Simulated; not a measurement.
**Atomic calculation, with input and output: Fl**

System: the neutral flerovium atom in the configuration [Rn] 5f14 6d10 6f2 7s2.
Method: scalar-relativistic Kohn-Sham, BLYP, spin-unpolarised, spherical densities, finite nucleus (the in-house radial solver).

Input:
```
Z 114
configuration [Rn] 5f14 6d10 7s2 6f2 7p0 7d0
relativity scalar-relativistic
functional b88,lyp
spin unpolarised
nucleus finite rms 6.1036 fm
c 137.035999084
```

Energies in input and log are in hartree, lengths in bohr (the nuclear radius in fm).

Log:
```
1s      1   2.0000       -7417.89371124
2s      1   2.0000       -1524.17776247
2p      1   6.0000       -1129.86281718
3s      1   2.0000        -410.61486107
3p      1   6.0000        -305.71085894
3d      1  10.0000        -244.39735011
4s      1   2.0000        -118.63620712
4p      1   6.0000         -84.72755147
4d      1  10.0000         -61.42456278
4f      1  14.0000         -40.12014507
5s      1   2.0000         -31.62407437
5p      1   6.0000         -20.28346708
5d      1  10.0000         -11.73799788
5f      1  14.0000          -3.96283522
6s      1   2.0000          -6.31745636
6p      1   6.0000          -3.19672053
6d      1  10.0000          -0.97233429
7s      1   2.0000          -0.89267843
6f      1   2.0000          -0.01598136
7p      1   0.0000          -0.37620486
7d      1   0.0000          -0.08625408
Etot -49232.01615736337
Ekin 66230.90920395401
Encl -132118.39014174405
Eh 17363.23723874228
Exc -707.7724583156098
err 1.9945410633429515e-08
it 21
```

Orbitals:

| orbital | occupation | energy (eV) | ⟨r⟩ (bohr) | outer maximum (bohr) |
| --- | --- | --- | --- | --- |
| 1s | 2 | −201851.2 | 0.009468 | 0.00501 |
| 2s | 2 | −41475.0 | 0.03979 | 0.0331 |
| 2p | 6 | −30745.1 | 0.04059 | 0.0311 |
| 3s | 2 | −11173.4 | 0.1042 | 0.0962 |
| 3p | 6 | −8318.8 | 0.1145 | 0.105 |
| 3d | 10 | −6650.4 | 0.1059 | 0.0876 |
| 4s | 2 | −3228.3 | 0.2221 | 0.213 |
| 4p | 6 | −2305.6 | 0.2511 | 0.241 |
| 4d | 10 | −1671.4 | 0.2595 | 0.244 |
| 4f | 14 | −1091.7 | 0.2458 | 0.205 |
| 5s | 2 | −860.535 | 0.4369 | 0.424 |
| 5p | 6 | −551.941 | 0.5082 | 0.489 |
| 5d | 10 | −319.407 | 0.5719 | 0.537 |
| 6s | 2 | −171.907 | 0.8826 | 0.834 |
| 5f | 14 | −107.834 | 0.6725 | 0.588 |
| 6p | 6 | −86.987 | 1.105 | 1.02 |
| 6d | 10 | −26.459 | 1.528 | 1.29 |
| 7s | 2 | −24.291 | 2.103 | 1.87 |
| 7p | 0 | −10.237 | 3.015 | 2.61 |
| 7d | 0 | −2.347 | 5.967 | 4.54 |
| 6f | 2 | −0.435 | 10.50 | 8.85 |

Slater integrals of the outer shells (hartree):

| integral | value |
| --- | --- |
| F0(6f,6f) | 0.0861 |
| F2(6f,6f) | 0.0445 |
| F4(6f,6f) | 0.0289 |
| F6(6f,6f) | 0.0211 |
| F0(6f,7s) | 0.1133 |
| G3(6f,7s) | 0.0031 |
| F0(6f,6d) | 0.1137 |
| F2(6f,6d) | 0.0078 |

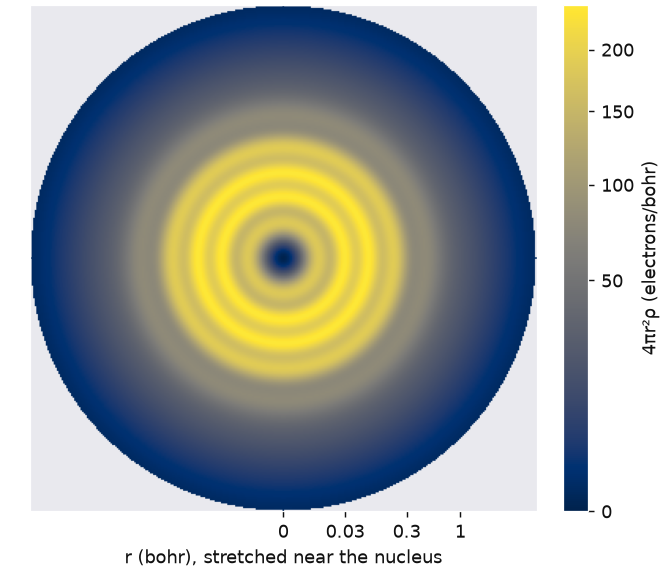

Figure 1. The radial density 4πr²ρ as a disc about the nucleus, with the radius drawn as r to the power 0.3. There are 6 maxima, at r = 0.00493, 0.0301, 0.0885, 0.207, 0.475 and 8.88 bohr, parted by minima at 0.0118, 0.0535, 0.150, 0.392 and 4.83 bohr, inside which lie 1.8, 10.4, 30.2, 62.9 and 112.1 electrons. The outermost maximum is faint. The configuration has 7 principal shells, so not every shell has a maximum of its own.

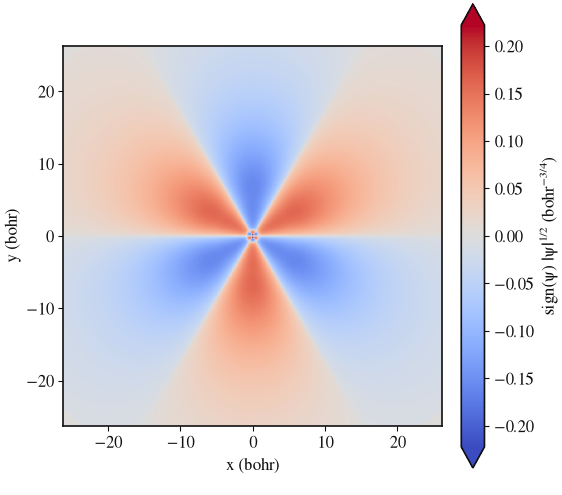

Figure 2. One occupied orbital is shown. In the xy plane through the nucleus, the colour gives the signed square root of ψ. The radial function comes from the spherical calculation and is multiplied by a real spherical harmonic; the overall sign is chosen so that the largest lobe of P(r) is positive; at the scalar-relativistic level it is the large component. It is 6f(y(3x²−y²)). It has three nodal planes that hold the z axis and 2 radial nodes, at r = 0.285 and 0.868 bohr; only the outermost can be made out at this scale. The outermost maximum of P² lies at 8.85 bohr, ⟨r⟩ = 10.5 bohr, 90 % of the charge lies within 16.0 bohr, and the eigenvalue is −0.435 eV, with 2 electrons in the shell.

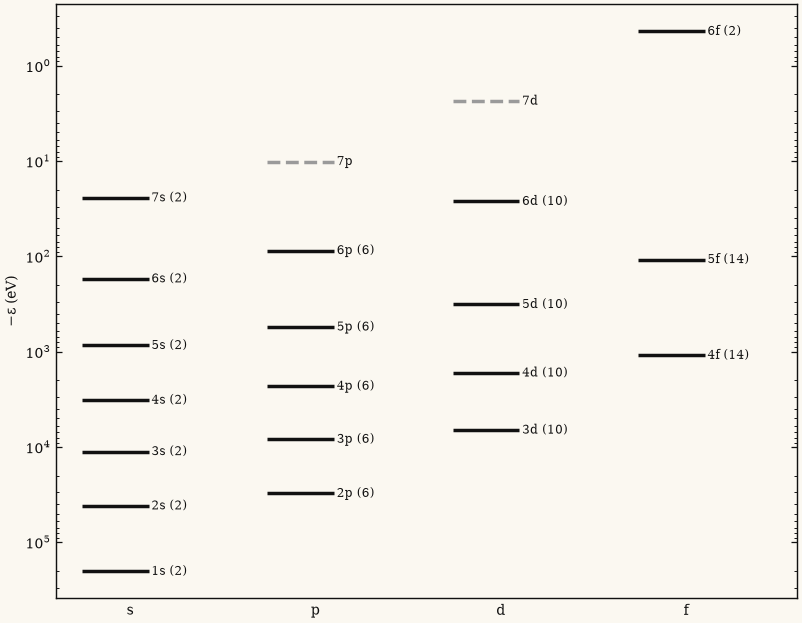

Figure 3. The occupied levels and a few empty ones, on a logarithmic scale of binding energy, are drawn by angular momentum (occupations in brackets, empty levels dashed). The highest occupied level is 6f at −0.435 eV. The highest 5 occupied levels, from the top down, are 6f (−0.435 eV), 7s (−24.3 eV), 6d (−26.5 eV), 6p (−87.0 eV), 5f (−107.8 eV). The lowest empty level drawn is 7p at −10.2 eV, below the highest occupied one, so this filling isn't the aufbau one. The order isn't aufbau: the empty 7p and 7d levels lie under the highest occupied one.

Summary:

```tsv
quantity	value
outcome	converged
total energy	−49232.0162 hartree
kinetic energy	66230.9092 hartree
electron–nucleus energy	−132118.3901 hartree
Hartree energy	17363.2372 hartree
exchange–correlation energy	−707.772458 hartree
radius at density 0.001 e/bohr³	3.84 bohr
SCF iterations	21
hardware	1 CPU thread, shared host
```

The run behind this needed 0.24 s on one thread (processor not recorded).
